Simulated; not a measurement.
The U⁵⁵⁺ ion in the configuration [Kr] 5s1 (high spin). Theory: scalar-relativistic Kohn-Sham, LDA (Slater exchange, Perdew-Wang correlation), spin-polarised, spherical densities, point nucleus (computed with the in-house radial solver).

```
Z 92
configuration [Kr] 5s1 4d0 5p0 6s0
relativity scalar-relativistic
functional lda,pw
spin polarised
nucleus point
c 137.035999084
```

Launched within a batch that task.json describes:
```bash
python run_ks.py task.json out
```

Wanted: the radial spin density.

The curve integrates to 1 unpaired electron, held by 5s (+1). Its largest value, 3.28 electrons/bohr, lies near r = 0.51 bohr. Regions of the opposite sign are negligible.

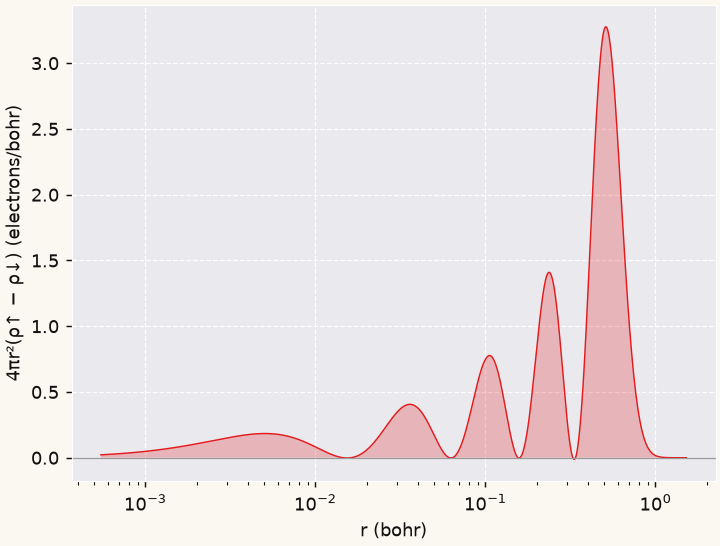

Cost: the run behind this needed 0.22 s on one thread of AMD EPYC 7R43. The host was shared with other jobs.
